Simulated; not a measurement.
# States layer by layer in Li/Pb(111)

The density of states of Li/Pb(111), projected onto the atoms of each layer (PBE, 5 × 5 k-points in the plane). Symbols along the top name the layers, the dashed line is the Fermi level. The brightest or darkest 1 % of values share one colour.

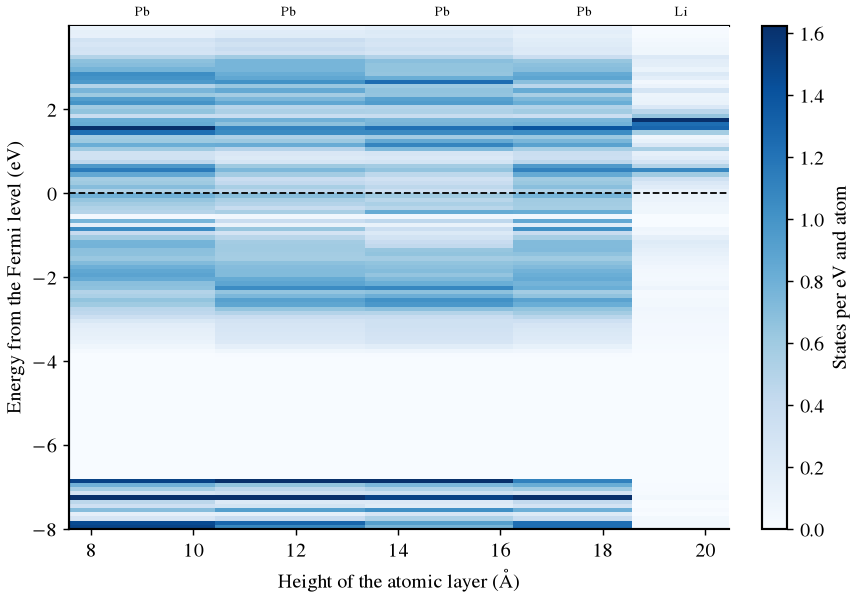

Within 1 eV of the Fermi level the Pb layers at 9.0 and 17.6 Å have the most states, 0.62 per eV and atom, and the Li layer at 19.5 Å (one atom a cell, where full layers have four) the fewest, 0.21. There is one Li atom to 42.4 Å² of surface. Li sits on the upper face alone, in hcp hollows; whether it would rather sit elsewhere isn't told here. The lower face is bare. Spin–orbit coupling is left out.

Unless a measurement is named, the values are calculated.

Measured cost: 2 min on 4 threads of Arm Neoverse V1, shared host (relaxation of atoms and DOS, PBE, LiPb16, 17 atoms, k-mesh 5×5×1, cutoff 420 eV).
